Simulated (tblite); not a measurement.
Geometry relaxation, with input and output: C₃H₁₆Si₄

C₃H₁₆Si₄, SMILES CCC[SiH2][SiH]([SiH3])[SiH3], computed with GFN2-xTB geometry optimisation, gas phase (tblite 0.8.0).

It belongs to a series of runs on one base structure; here: constitutional isomer.

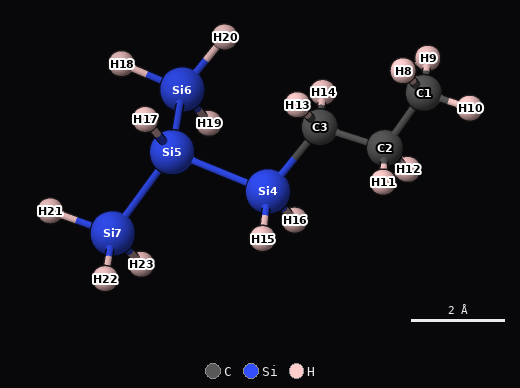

The starting structure (ball-and-stick view, seen at a tilt; atoms are numbered from 1 in the order of the input). Bond lengths as drawn: C–C 1.53 to 1.54 Å, C–H 1.08 to 1.10 Å, C–Si 1.89 Å, H–Si 1.47 to 1.50 Å and Si–Si 2.27 to 2.29 Å.

The input:
```
{"job": {"kind": "relax", "xc": "GFN2-xTB", "basis": "xTB"}, "charge": 0, "multiplicity": 1}
C      3.941200     0.193500     0.361400
C      2.753900     0.056800    -0.604600
C      1.448900    -0.140700     0.165100
Si    -0.077100    -0.317900    -0.928700
Si    -1.928400    -0.637400     0.389000
Si    -2.289400     1.295200     1.532400
Si    -3.704900    -0.883900    -1.022400
H      4.045000    -0.689700     0.994000
H      3.806500     1.061300     1.017100
H      4.859400     0.329200    -0.193200
H      2.939600    -0.804300    -1.259300
H      2.703000     0.941100    -1.229700
H      1.516400    -1.022400     0.812200
H      1.292800     0.718700     0.826900
H      0.100700    -1.485400    -1.817600
H     -0.247300     0.887500    -1.749900
H     -1.753600    -1.805700     1.296000
H     -3.499200     1.174600     2.384100
H     -2.462200     2.439800     0.607200
H     -1.114700     1.586200     2.418200
H     -4.964100    -1.023800    -0.232300
H     -3.538700    -2.097900    -1.858100
H     -3.832400     0.301000    -1.897600
```

The first line tells a small driver script what to run in tblite; the rest is the geometry in Å.

Run on 1 CPU thread, shared host.

Run as:
```bash
OMP_NUM_THREADS=1 python <driver script> task.json out
```

Log:
```
step      E/eV     max force
  0    -583.59657    0.956
  1    -583.64080    0.519
  2    -583.66804    0.280
  3    -583.67721    0.278
  4    -583.70301    0.368
  5    -583.72057    0.317
  6    -583.74022    0.279
  7    -583.75312    0.282
  8    -583.76439    0.312
  9    -583.77136    0.218
 10    -583.77589    0.191
 11    -583.77924    0.198
 12    -583.78214    0.152
 13    -583.78495    0.149
 14    -583.78746    0.164
 15    -583.78928    0.125
 16    -583.79057    0.086
 17    -583.79170    0.106
 18    -583.79297    0.127
 19    -583.79449    0.124
 20    -583.79609    0.102
 21    -583.79775    0.084
 22    -583.79963    0.079
 23    -583.80181    0.119
 24    -583.80412    0.120
 25    -583.80625    0.108
 26    -583.80802    0.077
 27    -583.80957    0.086
 28    -583.81107    0.100
 29    -583.81232    0.074
 30    -583.81317    0.053
 31    -583.81371    0.052
 32    -583.81416    0.059
 33    -583.81459    0.049
 34    -583.81490    0.035
 35    -583.81507    0.025
 36    -583.81516    0.023
 37    -583.81524    0.020
 38    -583.81531    0.018
 39    -583.81539    0.024
 40    -583.81547    0.027
 41    -583.81554    0.019
 42    -583.81560    0.022
 43    -583.81566    0.027
 44    -583.81572    0.025
 45    -583.81576    0.016
 46    -583.81579    0.011
 47    -583.81582    0.013
 48    -583.81585    0.017
 49    -583.81588    0.013
 50    -583.81590    0.010
```

Trajectory as extended XYZ (Å, eV, eV/Å), 5 of the 51 frames kept, from step=0 to step=50:
```
23
Properties=species:S:1:pos:R:3:forces:R:3 step=0 energy=-583.59657
C     3.9412    0.1935    0.3614   -0.2710   0.1590   0.0790
C     2.7539    0.0568   -0.6046    0.3370  -0.4490   0.5490
C     1.4489   -0.1407    0.1651    0.1440   0.1600  -0.0070
Si   -0.0771   -0.3179   -0.9287    0.0000  -0.3790  -0.3180
Si   -1.9284   -0.6374    0.3890    0.1460  -0.3330   0.0360
Si   -2.2894    1.2952    1.5324    0.0770   0.5040   0.8090
Si   -3.7049   -0.8839   -1.0224   -0.6360  -0.4150  -0.1270
H     4.0450   -0.6897    0.9940   -0.0750   0.0560  -0.1210
H     3.8065    1.0613    1.0171   -0.0090  -0.1750  -0.1540
H     4.8594    0.3292   -0.1932    0.2110   0.0150  -0.0880
H     2.9396   -0.8043   -1.2593   -0.1130   0.1180   0.0850
H     2.7030    0.9411   -1.2297   -0.1050   0.1710  -0.0830
H     1.5164   -1.0224    0.8122    0.1430   0.1280  -0.0890
H     1.2928    0.7187    0.8269    0.1020  -0.0910  -0.0070
H     0.1007   -1.4854   -1.8176    0.1160   0.2140  -0.0460
H    -0.2473    0.8875   -1.7499    0.1050  -0.0400  -0.0730
H    -1.7536   -1.8057    1.2960   -0.0570   0.1910  -0.1300
H    -3.4992    1.1746    2.3841    0.3090   0.2180  -0.1500
H    -2.4622    2.4398    0.6072    0.0240  -0.2100   0.2760
H    -1.1147    1.5862    2.4182   -0.5050   0.0650  -0.2520
H    -4.9641   -1.0238   -0.2323    0.2980   0.0390  -0.4050
H    -3.5387   -2.0979   -1.8581   -0.1960   0.3370   0.0950
H    -3.8324    0.3010   -1.8976   -0.0460  -0.2840   0.1220
23
Properties=species:S:1:pos:R:3:forces:R:3 step=12 energy=-583.78214
C     3.9559    0.1991    0.3581    0.0330   0.0110   0.0200
C     2.7748    0.0531   -0.5929    0.0360  -0.0350   0.0500
C     1.4713   -0.1464    0.1690   -0.0050  -0.0020  -0.0180
Si   -0.0376   -0.3720   -0.9646   -0.0860   0.0010   0.0270
Si   -1.9369   -0.6138    0.3572   -0.1360   0.0610   0.0320
Si   -2.2830    1.3145    1.6355    0.0040  -0.0970  -0.0770
Si   -3.7775   -0.9578   -1.0244    0.0680   0.0160   0.0380
H     4.0521   -0.6869    0.9824   -0.0070  -0.0130   0.0110
H     3.8164    1.0600    1.0084   -0.0130   0.0150   0.0140
H     4.8859    0.3325   -0.1867    0.0490   0.0100  -0.0630
H     2.9395   -0.8051   -1.2481    0.0360   0.0100  -0.0220
H     2.6996    0.9419   -1.2239   -0.0020  -0.0170   0.0170
H     1.5722   -1.0165    0.8239    0.0040   0.0320  -0.0240
H     1.3079    0.7133    0.8248   -0.0060  -0.0310  -0.0140
H     0.2220   -1.4586   -1.9194    0.0550  -0.0300   0.0350
H    -0.1677    0.8327   -1.7969    0.0380   0.0290  -0.0170
H    -1.7772   -1.7711    1.2758   -0.0080   0.0650  -0.0640
H    -3.4883    1.2937    2.4677    0.0350  -0.0180   0.0340
H    -2.4602    2.4286    0.7021   -0.0020   0.0640  -0.0070
H    -1.1674    1.6955    2.5054   -0.0140  -0.0250   0.0360
H    -5.0601   -1.0649   -0.3275    0.0010  -0.0490  -0.0080
H    -3.6631   -2.1100   -1.9209   -0.0350  -0.0230   0.0430
H    -3.8834    0.2143   -1.8948   -0.0460   0.0250  -0.0430
23
Properties=species:S:1:pos:R:3:forces:R:3 step=25 energy=-583.80625
C     3.9822    0.2041    0.3610    0.0070  -0.0020  -0.0220
C     2.7970    0.0477   -0.5816   -0.0350   0.0020  -0.0570
C     1.4880   -0.1519    0.1680   -0.0610  -0.0110   0.0150
Si   -0.0197   -0.3628   -0.9704   -0.1080  -0.0040  -0.0060
Si   -1.9781   -0.5364    0.2924    0.0400  -0.0380   0.0130
Si   -2.2959    1.3355    1.6405    0.0090   0.0570   0.0110
Si   -3.8279   -0.9575   -1.0460   -0.0220   0.0120  -0.0310
H     4.0905   -0.6826    0.9828    0.0010   0.0250   0.0290
H     3.8355    1.0685    1.0057    0.0370  -0.0220   0.0300
H     4.9025    0.3419   -0.2021    0.0190   0.0190   0.0130
H     2.9668   -0.8050   -1.2407    0.0350  -0.0260  -0.0400
H     2.7102    0.9376   -1.2079    0.0450   0.0170  -0.0380
H     1.5709   -1.0320    0.8073    0.0420   0.0030   0.0780
H     1.3278    0.7036    0.8259   -0.0120  -0.0020   0.0740
H     0.2740   -1.5031   -1.8543   -0.0280   0.0450  -0.0080
H    -0.0984    0.8324   -1.8258    0.0350  -0.0370  -0.0450
H    -1.8212   -1.6970    1.2045   -0.0050   0.0120  -0.0160
H    -3.4726    1.2758    2.5141    0.0170   0.0000  -0.0430
H    -2.4645    2.5106    0.7745   -0.0080  -0.0190   0.0690
H    -1.1704    1.6426    2.5316   -0.0150  -0.0170  -0.0330
H    -5.0955   -1.1210   -0.3288    0.0270   0.0230   0.0130
H    -3.6990   -2.1528   -1.8822    0.0150   0.0050  -0.0080
H    -4.0068    0.1776   -1.9583   -0.0350  -0.0420   0.0010
23
Properties=species:S:1:pos:R:3:forces:R:3 step=38 energy=-583.81531
C     3.9932    0.2076    0.3606   -0.0120  -0.0020  -0.0030
C     2.8027    0.0484   -0.5791    0.0020   0.0000   0.0000
C     1.4931   -0.1523    0.1777    0.0070   0.0000  -0.0060
Si   -0.0175   -0.3544   -0.9671    0.0140  -0.0090  -0.0080
Si   -1.9939   -0.5019    0.2609   -0.0080  -0.0030   0.0080
Si   -2.2987    1.3494    1.6411    0.0020  -0.0120   0.0010
Si   -3.8507   -0.9565   -1.0627    0.0100  -0.0020   0.0070
H     4.1068   -0.6773    0.9844   -0.0010   0.0090   0.0000
H     3.8514    1.0690    1.0109    0.0060  -0.0090  -0.0020
H     4.9126    0.3499   -0.2043   -0.0110   0.0010   0.0100
H     2.9755   -0.8072   -1.2363   -0.0020   0.0040   0.0000
H     2.7224    0.9356   -1.2113   -0.0020   0.0000   0.0010
H     1.5875   -1.0329    0.8173   -0.0100   0.0120   0.0060
H     1.3367    0.6973    0.8470   -0.0030  -0.0070  -0.0060
H     0.2589   -1.5098   -1.8336   -0.0070  -0.0120  -0.0080
H    -0.0454    0.8080   -1.8687    0.0060   0.0070  -0.0030
H    -1.8463   -1.6669    1.1699    0.0000   0.0110  -0.0080
H    -3.4724    1.2575    2.5120   -0.0030  -0.0020   0.0070
H    -2.4735    2.5662    0.8437    0.0020   0.0090  -0.0030
H    -1.1582    1.6032    2.5262   -0.0010   0.0030   0.0070
H    -5.0933   -1.1276   -0.3053    0.0130  -0.0010   0.0060
H    -3.6977   -2.1685   -1.8702   -0.0040   0.0010  -0.0010
H    -4.0977    0.1391   -2.0031    0.0020   0.0020  -0.0040
23
Properties=species:S:1:pos:R:3:forces:R:3 step=50 energy=-583.81590
C     3.9899    0.2072    0.3627    0.0000  -0.0010   0.0030
C     2.8014    0.0482   -0.5785    0.0020   0.0020  -0.0060
C     1.4904   -0.1531    0.1746    0.0010   0.0010  -0.0050
Si   -0.0150   -0.3589   -0.9749   -0.0050   0.0030  -0.0040
Si   -1.9893   -0.4958    0.2571   -0.0020  -0.0040   0.0000
Si   -2.2977    1.3495    1.6441    0.0000   0.0080   0.0030
Si   -3.8445   -0.9561   -1.0641   -0.0030   0.0020  -0.0020
H     4.1033   -0.6773    0.9866   -0.0020  -0.0030   0.0040
H     3.8484    1.0681    1.0134   -0.0030   0.0020   0.0030
H     4.9100    0.3500   -0.2004   -0.0010   0.0010   0.0020
H     2.9762   -0.8053   -1.2376   -0.0020  -0.0090   0.0040
H     2.7213    0.9359   -1.2099   -0.0020   0.0080   0.0000
H     1.5824   -1.0288    0.8211    0.0000   0.0030  -0.0010
H     1.3279    0.7002    0.8376    0.0030  -0.0030   0.0010
H     0.2490   -1.5186   -1.8397    0.0060  -0.0050  -0.0010
H    -0.0327    0.8043   -1.8758   -0.0010   0.0000  -0.0100
H    -1.8448   -1.6604    1.1658    0.0060  -0.0010   0.0010
H    -3.4720    1.2535    2.5143   -0.0010  -0.0040  -0.0020
H    -2.4717    2.5703    0.8515    0.0010   0.0000   0.0010
H    -1.1606    1.6034    2.5337    0.0020  -0.0010   0.0030
H    -5.0779   -1.1274   -0.2928   -0.0010   0.0010   0.0000
H    -3.7001   -2.1692   -1.8718    0.0020   0.0010   0.0030
H    -4.0989    0.1362   -2.0067    0.0000  -0.0010   0.0040
```

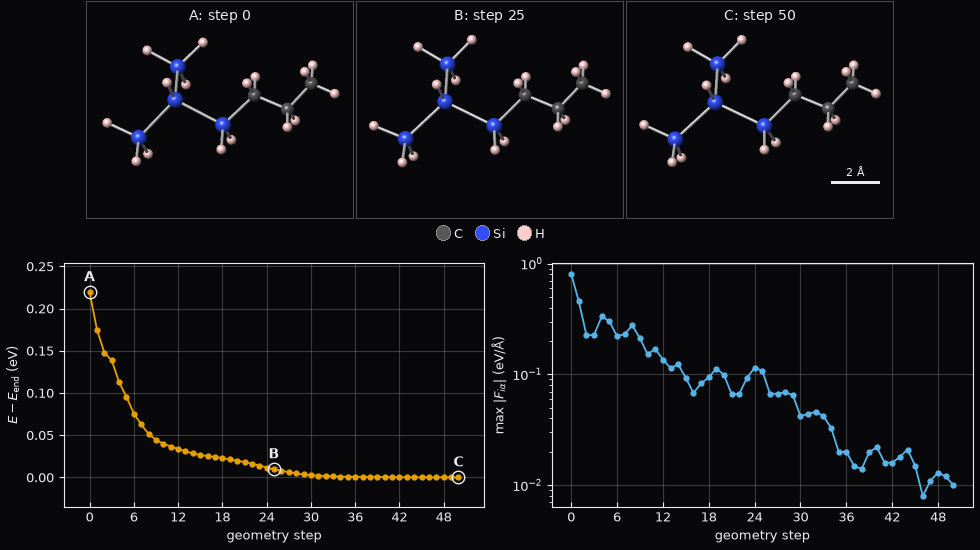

Frames of the relaxation (ball-and-stick view, seen at a tilt) above the curves, on which the letters mark them (steps are counted from 0).

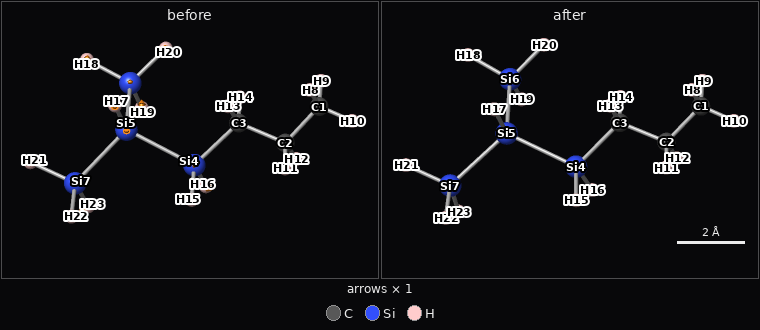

Before (left) and after (right) the relaxation, at one scale (ball-and-stick view, seen at a tilt). The orange arrows give the displacements, at true length. After 50 geometry steps the energy has fallen by 0.219 eV. The largest force component goes from 0.81 to 0.01 eV/Å. H23 moves most after the best rigid fit: 0.33 Å. Largest moves by element: H 0.33 Å, Si 0.20 Å, C 0.06 Å. Among the contacts that change: Si5–Si6 2.274 → 2.329 Å, Si5–Si7 2.282 → 2.324 Å, Si4–Si5 2.295 → 2.331 Å, Si6–H20 1.500 → 1.466 Å. Among the angles that change: Si7–Si5–H17 112.5° → 105.7°, Si6–Si5–Si7 106.2° → 112.9°, Si6–Si5–H17 112.3° → 105.7°. (Atoms are counted from 1 in the order of the input.)

Summary:

```csv
quantity,value
outcome,converged
total energy,−583.8159 eV
wall time,0.67 s
peak memory,0.17 GiB
```

Hardware: one thread of Arm Neoverse V1. The machine was shared with other jobs.
